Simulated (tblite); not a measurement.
**Geometry relaxation, with input and output: C$_{2}$H$_{8}$O$_{4}$Si$_{2}$ (part 1 of 4)**

- system: C$_{2}$H$_{8}$O$_{4}$Si$_{2}$
- method: GFN2-xTB geometry optimisation, gas phase (tblite 0.8.0)

It belongs to a series of runs on one base structure; here: constitutional isomer.

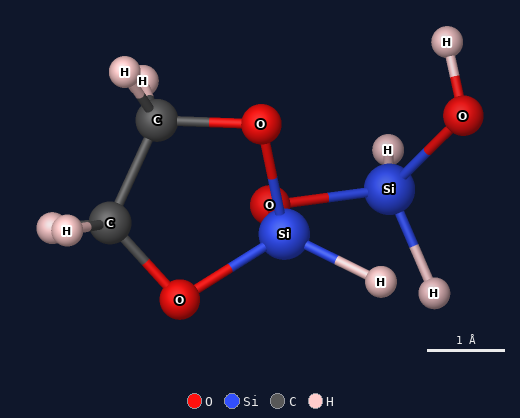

*The starting structure (ball-and-stick view, seen at a tilt).*

Bond lengths as drawn: C–C 1.48 Å, C–H 1.11 to 1.12 Å, C–O 1.38 to 1.39 Å, H–O 1.00 Å, H–Si 1.45 to 1.49 Å and O–Si 1.70 to 1.73 Å.

## Key numbers

```csv
quantity,value
outcome,converged
total energy,−771.3701 eV
hardware,"1 CPU thread, shared host"
wall time,1.6 s
peak memory,0.18 GiB
```

## Input
```
{"job": {"kind": "relax", "xc": "GFN2-xTB", "basis": "xTB"}, "charge": 0, "multiplicity": 1}
O      2.779400     0.701500     0.778700
Si     2.415500    -0.632500    -0.259800
O      0.748600    -0.722500    -0.577600
Si    -0.042700    -0.498600     0.913700
O     -1.586600    -1.215000     0.839700
C     -2.332900    -0.256800     0.187300
C     -1.597900     1.021200     0.038300
O     -0.581100     1.139000     0.974200
H      2.810500     1.545000     0.244900
H      3.202900    -0.612000    -1.472300
H      2.753300    -1.892400     0.453900
H      0.743300    -0.883300     2.075100
H     -3.326900    -0.064100     0.637300
H     -2.525500    -0.653800    -0.840900
H     -1.161600     1.166300    -0.967800
H     -2.306000     1.867200     0.231300
```

The first line tells a small driver script what to run in tblite; the rest is the geometry in Å.

Launch command:
```bash
OMP_NUM_THREADS=1 python <driver script> task.json out
```

## What the program printed
```
step      E/eV     max force
  0    -769.74944    2.926
  1    -770.24542    1.864
  2    -770.46587    0.932
  3    -770.53917    0.819
  4    -770.60534    0.581
  5    -770.64935    0.702
  6    -770.74988    0.705
  7    -770.81701    0.603
  8    -770.86333    0.506
  9    -770.90798    0.519
 10    -770.95391    0.715
 11    -771.00056    0.744
 12    -771.05066    0.584
 13    -771.09947    0.451
 14    -771.13478    0.541
 15    -771.16309    0.565
 16    -771.17301    0.962
 17    -771.19986    0.383
 18    -771.21945    0.542
 19    -771.24838    0.401
 20    -771.26250    0.340
 21    -771.28056    0.327
 22    -771.29812    0.408
 23    -771.31152    0.415
 24    -771.32151    0.262
 25    -771.32776    0.166
 26    -771.33146    0.138
 27    -771.33383    0.131
 28    -771.33577    0.115
 29    -771.33775    0.114
 30    -771.33967    0.108
 31    -771.34135    0.110
 32    -771.34249    0.089
 33    -771.34371    0.072
 34    -771.34466    0.085
 35    -771.34545    0.099
 36    -771.34613    0.081
 37    -771.34684    0.079
 38    -771.34755    0.068
 39    -771.34823    0.061
 40    -771.34886    0.064
 41    -771.34946    0.060
 42    -771.35003    0.061
 43    -771.35053    0.046
 44    -771.35092    0.038
 45    -771.35123    0.039
 46    -771.35154    0.039
 47    -771.35198    0.049
 48    -771.35261    0.058
 49    -771.35333    0.064
 50    -771.35394    0.056
 51    -771.35435    0.052
 52    -771.35468    0.051
 53    -771.35508    0.053
 54    -771.35550    0.044
 55    -771.35581    0.038
 56    -771.35604    0.041
 57    -771.35626    0.044
 58    -771.35650    0.034
 59    -771.35675    0.039
 60    -771.35696    0.036
 61    -771.35713    0.043
 62    -771.35731    0.035
 63    -771.35752    0.041
 64    -771.35782    0.036
 65    -771.35799    0.040
 66    -771.35817    0.045
 67    -771.35835    0.038
 68    -771.35854    0.031
 69    -771.35873    0.049
 70    -771.35894    0.061
 71    -771.35921    0.058
 72    -771.35956    0.042
 73    -771.35993    0.045
 74    -771.36024    0.067
 75    -771.36058    0.074
 76    -771.36095    0.058
 77    -771.36135    0.053
 78    -771.36174    0.043
 79    -771.36201    0.055
 80    -771.36227    0.059
 81    -771.36254    0.039
 82    -771.36339    0.084
 83    -771.36384    0.087
 84    -771.36446    0.073
 85    -771.36467    0.036
 86    -771.36484    0.030
 87    -771.36506    0.030
 88    -771.36524    0.035
 89    -771.36538    0.026
 90    -771.36549    0.029
 91    -771.36559    0.020
 92    -771.36569    0.023
 93    -771.36578    0.021
 94    -771.36586    0.018
 95    -771.36592    0.016
 96    -771.36598    0.018
 97    -771.36605    0.021
 98    -771.36614    0.025
 99    -771.36625    0.028
100    -771.36639    0.026
101    -771.36657    0.028
102    -771.36674    0.032
103    -771.36690    0.035
104    -771.36709    0.035
105    -771.36733    0.037
106    -771.36771    0.049
107    -771.36813    0.053
108    -771.36850    0.049
109    -771.36875    0.029
110    -771.36890    0.030
111    -771.36905    0.029
112    -771.36922    0.038
113    -771.36935    0.051
114    -771.36952    0.036
115    -771.36967    0.024
116    -771.36982    0.020
117    -771.36987    0.021
118    -771.36992    0.019
119    -771.36996    0.016
120    -771.37000    0.018
121    -771.37004    0.016
122    -771.37007    0.009
```

## Trajectory as extended XYZ (Å, eV, eV/Å), 50 of the 123 frames kept, from step=0 to step=122
```
16
Properties=species:S:1:pos:R:3:forces:R:3 step=0 energy=-769.74944
O     2.7794    0.7015    0.7787   -0.4330  -0.6160  -2.7260
Si    2.4155   -0.6325   -0.2598   -0.0200   0.6470   1.2870
O     0.7486   -0.7225   -0.5776    0.8920   0.4640   2.2400
Si   -0.0427   -0.4986    0.9137   -0.6870   0.3040  -0.5640
O    -1.5866   -1.2150    0.8397    2.0730   0.8470   0.4810
C    -2.3329   -0.2568    0.1873   -1.7720  -1.0950  -1.6020
C    -1.5979    1.0212    0.0383   -0.4770   2.8700  -0.3090
O    -0.5811    1.1390    0.9742    1.0610  -2.4720   0.0250
H     2.8105    1.5450    0.2449   -0.0530  -1.2420   1.1290
H     3.2029   -0.6120   -1.4723   -0.3130   0.2800  -0.2830
H     2.7533   -1.8924    0.4539   -0.1420   0.6350  -0.0340
H     0.7433   -0.8833    2.0751   -0.5720   0.1480  -0.2790
H    -3.3269   -0.0641    0.6373    0.4680  -0.4960   0.3130
H    -2.5255   -0.6538   -0.8409   -0.1920   0.1770   0.4240
H    -1.1616    1.1663   -0.9678   -0.2730  -0.1840   0.1680
H    -2.3060    1.8672    0.2313    0.4390  -0.2690  -0.2710
16
Properties=species:S:1:pos:R:3:forces:R:3 step=2 energy=-770.46587
O     2.7654    0.6637    0.6965    0.1670  -0.1320  -0.1090
Si    2.4190   -0.6141   -0.2245    0.2300  -0.6700  -0.5570
O     0.7828   -0.7063   -0.4983    0.5660   0.0860   0.7360
Si   -0.0557   -0.4932    0.8998    0.5890  -0.3780   0.2220
O    -1.5317   -1.1802    0.8453   -0.4180   0.2880  -0.4540
C    -2.3657   -0.2746    0.1503    0.4800   0.4070   0.2180
C    -1.6081    1.0800    0.0322    0.0870  -0.5920   0.0730
O    -0.5544    1.0632    0.9677   -0.2270   0.1880  -0.3670
H     2.8090    1.5186    0.2741   -0.0210   0.1240   0.1510
H     3.1863   -0.6014   -1.4786   -0.5330   0.1830   0.0220
H     2.7487   -1.8685    0.4547    0.0100   0.3330   0.1930
H     0.7189   -0.8768    2.0634   -0.4960   0.1030  -0.0670
H    -3.3157   -0.0852    0.6515    0.0710  -0.4940   0.3080
H    -2.5359   -0.6553   -0.8402   -0.2820  -0.2810  -0.4460
H    -1.1710    1.1637   -0.9648   -0.1450   0.1480  -0.0940
H    -2.2996    1.8754    0.2270   -0.0770   0.6870   0.1710
16
Properties=species:S:1:pos:R:3:forces:R:3 step=5 energy=-770.64935
O     2.7824    0.6380    0.6621    0.4000   0.0530   0.0960
Si    2.4500   -0.6498   -0.2492    0.2600   0.1700   0.2140
O     0.8349   -0.7037   -0.4304   -0.1340  -0.2830  -0.2600
Si   -0.0424   -0.5065    0.9129   -0.3250   0.2690  -0.0090
O    -1.5333   -1.1577    0.8120    0.1140  -0.3340  -0.1930
C    -2.3591   -0.2591    0.1365   -0.3340  -0.1740  -0.2000
C    -1.6174    1.0794    0.0303   -0.1540   0.3610  -0.1560
O    -0.5548    1.0535    0.9401    0.0540   0.2090  -0.0280
H     2.8059    1.5210    0.2974   -0.0490  -0.0400   0.0920
H     3.1382   -0.5821   -1.4972   -0.0800   0.0670  -0.6940
H     2.7551   -1.8442    0.4812    0.2810  -0.2420   0.3860
H     0.6757   -0.8722    2.0757   -0.0810  -0.1090   0.5750
H    -3.3010   -0.1358    0.6816    0.0890  -0.1920   0.0780
H    -2.5628   -0.6703   -0.8620   -0.1260   0.1520   0.1350
H    -1.1898    1.1766   -0.9726   -0.1740   0.1370  -0.0910
H    -2.2891    1.9217    0.2378    0.2590  -0.0440   0.0540
16
Properties=species:S:1:pos:R:3:forces:R:3 step=7 energy=-770.81701
O     2.8568    0.6124    0.6339    0.5340   0.1000   0.0610
Si    2.5227   -0.6877   -0.2685   -0.1850   0.3940   0.4180
O     0.8930   -0.7335   -0.3656   -0.2680  -0.2600  -0.0740
Si   -0.0514   -0.4991    0.9332    0.0660   0.1810  -0.1540
O    -1.5292   -1.1640    0.7377    0.5460  -0.2190  -0.1230
C    -2.3770   -0.2503    0.1059   -0.2880  -0.3780   0.1020
C    -1.6441    1.1023    0.0124   -0.0160   0.3210  -0.0430
O    -0.5549    1.0708    0.8956    0.0810  -0.1970   0.0680
H     2.7958    1.5219    0.3379   -0.0710  -0.2500   0.0460
H     3.0570   -0.5482   -1.5981   -0.0840  -0.1120  -0.3040
H     2.7979   -1.8358    0.5618    0.4100  -0.0720   0.0510
H     0.6016   -0.8763    2.1557   -0.2910   0.0740   0.1030
H    -3.2731   -0.2274    0.7321   -0.1390   0.2880  -0.1490
H    -2.6166   -0.6750   -0.8829   -0.0880   0.4020   0.1830
H    -1.2363    1.2123   -0.9960   -0.1660   0.0940  -0.1470
H    -2.2498    1.9865    0.2610   -0.0430  -0.3670  -0.0410
16
Properties=species:S:1:pos:R:3:forces:R:3 step=10 energy=-770.95391
O     2.9800    0.6038    0.6302    0.2470  -0.0430  -0.0880
Si    2.5536   -0.6824   -0.2535    0.0030  -0.1680  -0.1600
O     0.9159   -0.7843   -0.3322    0.2820   0.0530   0.1280
Si   -0.0439   -0.4832    0.9354    0.1350  -0.2410  -0.0070
O    -1.4832   -1.1890    0.6603   -0.2300   0.1450  -0.1930
C    -2.3930   -0.2691    0.1062    0.4080   0.2880   0.1230
C    -1.6607    1.1191   -0.0013    0.0680  -0.4930   0.1020
O    -0.5524    1.0735    0.8661   -0.0090   0.0180  -0.1290
H     2.7788    1.5011    0.3687   -0.0470  -0.0750   0.0580
H     2.9790   -0.5427   -1.6788   -0.2530  -0.1930   0.6400
H     2.8810   -1.8272    0.6150    0.2540   0.3610  -0.3570
H     0.5100   -0.8661    2.2202   -0.2590   0.1960  -0.1910
H    -3.2726   -0.2560    0.7534    0.0100   0.2160   0.0150
H    -2.6693   -0.6331   -0.8829   -0.1220   0.1010  -0.0760
H    -1.2914    1.2489   -1.0276   -0.1210  -0.0430   0.0720
H    -2.2391    1.9956    0.2770   -0.3670  -0.1200   0.0650
16
Properties=species:S:1:pos:R:3:forces:R:3 step=12 energy=-771.05066
O     3.0871    0.5965    0.6167   -0.1650   0.1350  -0.2450
Si    2.5669   -0.6760   -0.2393    0.4620  -0.2400  -0.2640
O     0.9441   -0.8170   -0.3041    0.2740   0.1300   0.0870
Si   -0.0319   -0.4863    0.9285   -0.2600  -0.1790  -0.0180
O    -1.4544   -1.1986    0.5981   -0.4930   0.0520  -0.0800
C    -2.3840   -0.2713    0.1134   -0.0650   0.3270  -0.1810
C    -1.6672    1.1075   -0.0027   -0.0410  -0.0650   0.0610
O    -0.5453    1.0652    0.8417    0.0600   0.1650  -0.1610
H     2.7630    1.4723    0.3947    0.0970  -0.1260   0.1600
H     2.9118   -0.5608   -1.6803   -0.1220  -0.1400   0.5310
H     2.9649   -1.7941    0.6151    0.1970   0.1620  -0.2480
H     0.4269   -0.8410    2.2451   -0.0310   0.1110   0.0140
H    -3.2739   -0.2428    0.7619    0.3670   0.0490   0.0920
H    -2.7120   -0.5853   -0.8795   -0.0390  -0.0740  -0.0560
H    -1.3389    1.2677   -1.0427   -0.0200  -0.1290   0.1980
H    -2.2647    1.9729    0.2894   -0.2210  -0.1780   0.1110
16
Properties=species:S:1:pos:R:3:forces:R:3 step=15 energy=-771.16309
O     3.2050    0.5921    0.5533   -0.0090  -0.0570  -0.0280
Si    2.6460   -0.6965   -0.2452   -0.0500   0.1260   0.2420
O     1.0261   -0.8452   -0.2191   -0.0950   0.0100   0.2280
Si   -0.0503   -0.5064    0.9199   -0.2160   0.0830  -0.0580
O    -1.4618   -1.1991    0.4967    0.0170  -0.1080  -0.0130
C    -2.3952   -0.2472    0.0893   -0.2190  -0.1580  -0.0690
C    -1.6873    1.1108   -0.0042   -0.0620   0.2380  -0.0520
O    -0.5281    1.0617    0.7812   -0.0280  -0.0490  -0.0190
H     2.7569    1.4241    0.4578   -0.0430   0.3050   0.0450
H     2.8024   -0.5872   -1.6674    0.2680  -0.1020  -0.4290
H     3.1040   -1.7449    0.6149    0.3740  -0.4200   0.0510
H     0.3002   -0.7978    2.2899    0.0140   0.0420  -0.0720
H    -3.2268   -0.2483    0.8012    0.0640   0.1140   0.1060
H    -2.7832   -0.5405   -0.8899   -0.0600  -0.0020  -0.0130
H    -1.4072    1.2861   -1.0469    0.0890   0.0540  -0.0470
H    -2.3082    1.9473    0.3245   -0.0430  -0.0770   0.1290
16
Properties=species:S:1:pos:R:3:forces:R:3 step=17 energy=-771.19986
O     3.2511    0.5977    0.5233    0.0020   0.0240   0.0010
Si    2.6838   -0.7045   -0.2437   -0.2130  -0.0380   0.1370
O     1.0607   -0.8578   -0.1654   -0.0280  -0.0350   0.2540
Si   -0.0699   -0.5117    0.9160   -0.0040   0.0840   0.0690
O    -1.4670   -1.2034    0.4469    0.0840  -0.0410  -0.0650
C    -2.4110   -0.2429    0.0749    0.1080  -0.0770   0.0600
C    -1.7003    1.1229   -0.0086   -0.0540  -0.1190  -0.0690
O    -0.5237    1.0611    0.7503   -0.1550  -0.0710   0.0100
H     2.7587    1.4102    0.4902   -0.0340   0.2590   0.0300
H     2.7637   -0.6011   -1.6862    0.3020  -0.1290  -0.1540
H     3.1841   -1.7454    0.6230    0.2630  -0.2390  -0.1440
H     0.2424   -0.7778    2.3095   -0.0250   0.0390  -0.2140
H    -3.1998   -0.2528    0.8267   -0.1430   0.1190   0.0780
H    -2.8201   -0.5239   -0.8971   -0.1240   0.0120   0.0060
H    -1.4344    1.2994   -1.0520    0.0550   0.1640  -0.1070
H    -2.3260    1.9391    0.3483   -0.0350   0.0490   0.1070
16
Properties=species:S:1:pos:R:3:forces:R:3 step=20 energy=-771.26250
O     3.2991    0.6249    0.4752   -0.1000  -0.0920  -0.0150
Si    2.7152   -0.7158   -0.2216    0.1590  -0.1070  -0.0360
O     1.1023   -0.8772   -0.0646    0.1390  -0.1700   0.0540
Si   -0.1073   -0.5142    0.9090    0.1090   0.0410  -0.0190
O    -1.4749   -1.2150    0.3747    0.0370   0.0420  -0.0670
C    -2.4261   -0.2430    0.0628   -0.0570   0.0560   0.0290
C    -1.7248    1.1245   -0.0202   -0.0940  -0.0260  -0.0510
O    -0.5369    1.0531    0.7123   -0.1430   0.0930   0.0630
H     2.7654    1.4120    0.5407   -0.0120   0.0960  -0.0120
H     2.7647   -0.6587   -1.6884    0.2150  -0.0980   0.2060
H     3.3447   -1.7724    0.5793   -0.0760   0.1440  -0.2990
H     0.1650   -0.7371    2.2994    0.0110  -0.0810   0.2370
H    -3.1737   -0.2149    0.8622   -0.0810  -0.1290  -0.0790
H    -2.8845   -0.4922   -0.8971   -0.1430  -0.0600   0.1150
H    -1.4627    1.3326   -1.0615   -0.1230   0.2020  -0.0110
H    -2.3730    1.9023    0.3940    0.1600   0.0900  -0.1140
16
Properties=species:S:1:pos:R:3:forces:R:3 step=22 energy=-771.29812
O     3.2978    0.6329    0.4501   -0.1640   0.2390   0.0920
Si    2.7380   -0.7336   -0.2141    0.0570   0.1900  -0.1840
O     1.1333   -0.8995   -0.0006    0.0360  -0.1670   0.0020
Si   -0.1173   -0.5083    0.9090    0.0580  -0.0260   0.0070
O    -1.4741   -1.2143    0.3379    0.0530   0.1760  -0.0240
C    -2.4388   -0.2417    0.0577   -0.1440  -0.0310  -0.0400
C    -1.7469    1.1256   -0.0334    0.0340   0.1730   0.0490
O    -0.5609    1.0546    0.7016    0.0940   0.0010   0.0410
H     2.7704    1.4303    0.5630    0.1570  -0.3600  -0.1110
H     2.8006   -0.6937   -1.6821    0.1190  -0.0760   0.2100
H     3.4115   -1.7854    0.5326   -0.0190   0.0220  -0.1000
H     0.1361   -0.7281    2.3084   -0.0470  -0.0520   0.1590
H    -3.1715   -0.2140    0.8761    0.0310  -0.1560  -0.1280
H    -2.9289   -0.4907   -0.8880   -0.0790  -0.0520   0.1290
H    -1.4816    1.3711   -1.0695   -0.1960   0.0370   0.0660
H    -2.3754    1.9037    0.4075    0.0110   0.0820  -0.1690
```

Hardware used: one thread of Arm Neoverse N1. The machine was shared with other jobs.
